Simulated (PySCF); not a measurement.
# C6H3ClFN3 (SMILES Fc1cccc2c(Cl)nnn12): what the fields show

```xyz
14

F    -1.7304   -2.2880   -0.0651
C    -1.1748   -1.0821   -0.0132
C    -1.8997    0.0603    0.1002
C    -1.2384    1.3098    0.1483
C     0.1228    1.3742    0.0819
C     0.8461    0.1794   -0.0337
C     2.1875   -0.2197   -0.1278
Cl    3.5596    0.7769   -0.1319
N     2.2357   -1.5482   -0.2173
N     1.0494   -2.0384   -0.1893
N     0.1803   -1.0371   -0.0795
H    -2.9736    0.0005    0.1518
H    -1.8286    2.2067    0.2386
H     0.6635    2.3052    0.1148
```

Geometry: GFN2-xTB.

Theory: PySCF 2.14.0, PBE0/pcSseg-1, SCF density, gas phase, non-relativistic.

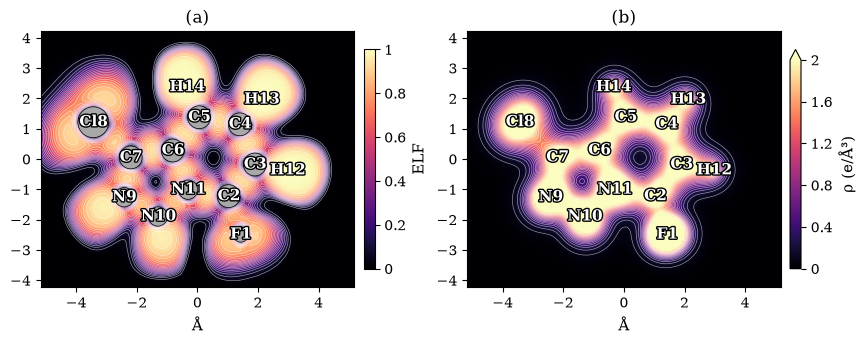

Figure 1. (a) electron localisation function; (b) electron density on the molecular plane. Grey discs cover the atomic cores in the ELF map.

Q: What do the fields say about this system?

A: The plane passes through F, C, Cl, N and H nuclei.
N–N (1.28 Å): ρ is about 2.9 e/Å³ halfway; the ELF peaks at about 0.90 between the atoms: a covalent bond.
C–F (1.33 Å): the density is about 2.4 e/Å³ at the midpoint; the ELF peaks at about 0.85 between the atoms, as expected for a shared but strongly polarised pair.
C–N (1.33 Å): ρ at the midpoint is about 2.5 e/Å³; the ELF peaks at about 0.90 between the atoms: localised, covalent bonding.
C–C (1.36 Å): the density is about 2.2 e/Å³ at the midpoint; the ELF peaks at about 0.95 between the atoms (localised, covalent bonding).
C–Cl (1.70 Å): the density is about 1.5 e/Å³ at the midpoint; the ELF peaks at about 0.90 between the atoms: a covalent bond.
The ELF also peaks beside F1, N10, N9 and Cl8, away from the bonds: lone-pair regions.

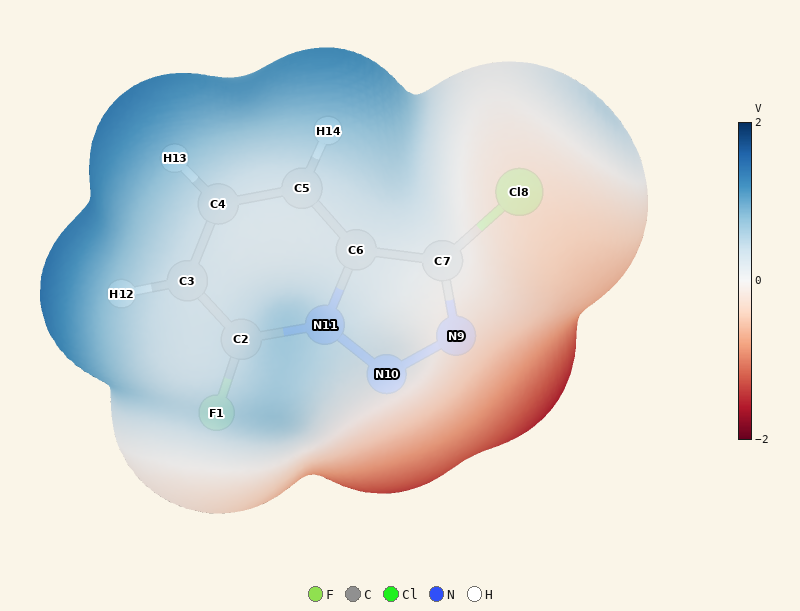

Figure 2. The electrostatic potential painted on the density surface at 0.001 e/bohr³, seen at a tilt; the colour scale runs from red (negative) to blue (positive).

Q: Where is the surface potential most negative and most positive?

A: The most negative region (about −1.6 V) lies over N9, the most positive (about +1.4 V) over H12 and H13. Cl8 shows a σ-hole: about +0.5 V at the tip opposite its bond, against about −0.2 V on its flanks. N9 is a likely acceptor of a hydrogen bond.

The PBE0/pcSseg-1 NMR shielding run behind this (14 atoms in its input) needed 31 s (wall time) on one thread of AMD EPYC 9R14, with a peak memory of 0.92 GiB. The host was shared, so the time is rough.
